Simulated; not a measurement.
# BH (SMILES [BH]): SVWN5/def2-TZVP

What is the electronic atomisation energy of BH at SVWN5/def2-TZVP? 

Program for the calculation: unnamed code.

60 further runs of the same task are left out: 60 set aside as unsound or not needed.

## 1. The molecule

BH has 2 atoms, charge 0, and is taken as a singlet. As SMILES, `[BH]`. Geometry: the measured bond length.

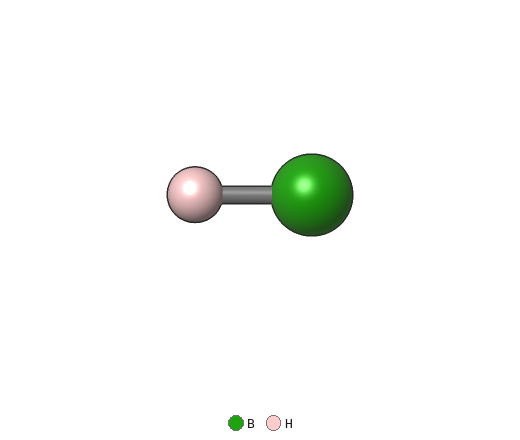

The structure, seen from a chosen angle (boron green, hydrogen pink).

## 2. The energy at SVWN5/def2-TZVP

Contents of molecule.yaml:

```yaml
crystal:
  periodic: [false, false, false]
  atoms:
    - symbol: B
      position_ang: [0.000000, 0.000000, 0.000000]
    - symbol: H
      position_ang: [0.000000, 0.000000, 1.232400]
basis:
  gaussian:
    orbitals: def2-TZVP
hamiltonian:
  xc: {name: SVWN5}
accuracy: high
```

Started as:

```
$ dft run molecule.yaml --threads 1 --pin off --max-ram 2610MiB --events-out events.jsonl --progress --plain --runs-dir runs
```

What it wrote:

```text
Warning: RAYON_NUM_THREADS=1 ignored (pool sized by the plan → 1); use --threads N
Functional definition: SVWN5
  name "SVWN5"
  exchange = slater_x
  correlation = vwn5_c
481 factors; integrals over basis functions are off by at most 3.5e-9 eV
mean field evaluation 1: about -679.1877 eV, gradient 1.0e1 eV
mean field evaluation 2: about -679.4817 eV, gradient 5.5e0 eV
mean field evaluation 4: about -679.6103 eV, gradient 1.4e-1 eV
mean field evaluation 8: about -679.6094 eV, gradient 8.0e-4 eV
mean field evaluation 16: about -679.6094 eV, gradient 1.1e-8 eV
mean field -679.60940080 eV, -24.9751848235 hartree, gradient 1.1e-8 eV, S^2 0.000000; 0 other end points of the search recorded, 0 dependent functions left out
reference -679.60940320 eV, -24.9751849117 hartree; 3, 3 occupied and 34, 34 virtual orbitals, 481 factors
Total energy: -679.60940320 eV, -24.9751849117 hartree
```

Wall time 0.34 s (1 thread of Arm Neoverse V1, shared host).

## 3. The B atom at the same level

Contents of job.yaml:

```yaml
crystal:
  periodic: [false, false, false]
  atoms:
    - {symbol: B, position_ang: [0.000000, 0.000000, 0.000000]}
basis:
  gaussian:
    orbitals: def2-TZVP
accuracy: high
magnetization:
  spin_polarized: true
  initial_magnetization: 1
hamiltonian:
  xc: {name: SVWN5}
```

Run the same way, it converges to -24.35391 Eh (log not shown).

## 4. The H atom at the same level

Contents of job.yaml:

```yaml
crystal:
  periodic: [false, false, false]
  atoms:
    - symbol: H
      position_ang: [0.000000, 0.000000, 0.000000]
basis:
  gaussian: {orbitals: def2-TZVP}
magnetization: {spin_polarized: true, initial_magnetization: 1}
hamiltonian: {xc: {name: SVWN5}}
accuracy: high
```

Started as:

```
$ dft run job.yaml --threads 1 --pin off --max-ram 2610MiB --events-out events.jsonl --progress --plain --runs-dir runs
```

What it wrote:

```text
Warning: RAYON_NUM_THREADS=1 ignored (pool sized by the plan → 1); use --threads N
Functional definition: SVWN5
  name "SVWN5"
  exchange = slater_x
  correlation = vwn5_c
21 factors; integrals over basis functions are off by at most 4.9e-8 eV
mean field evaluation 1: about -13.0148 eV, gradient 4.6e-1 eV
mean field evaluation 2: about -13.0170 eV, gradient 5.0e-2 eV
mean field evaluation 4: about -13.0164 eV, gradient 2.2e-3 eV
mean field evaluation 8: about -13.0164 eV, gradient 3.8e-7 eV
mean field -13.01639852 eV, -0.4783438226 hartree, gradient 2.3e-9 eV, S^2 0.750000; 0 other end points of the search recorded, 0 dependent functions left out
reference -13.01640029 eV, -0.4783438880 hartree; 1, 0 occupied and 5, 6 virtual orbitals, 21 factors
Total energy: -13.01640029 eV, -0.4783438880 hartree
```

Wall time 0.1 s (1 thread of Arm Neoverse V1, shared host).

## 5. Results

Level: SVWN5/def2-TZVP.

| quantity | value |
| --- | --- |
| molecule: total energy | -24.97518 Eh |
| B atom: total energy | -24.35391 Eh |
| B atom: ⟨S²⟩ | 0.752 |
| H atom: total energy | -0.47834 Eh |
| H atom: ⟨S²⟩ | 0.750 |
| electronic atomisation energy | 3.889 eV |

In words: Taking the molecule apart into free atoms costs 3.89 eV (90 kcal/mol), before zero-point energy and without spin-orbit coupling.
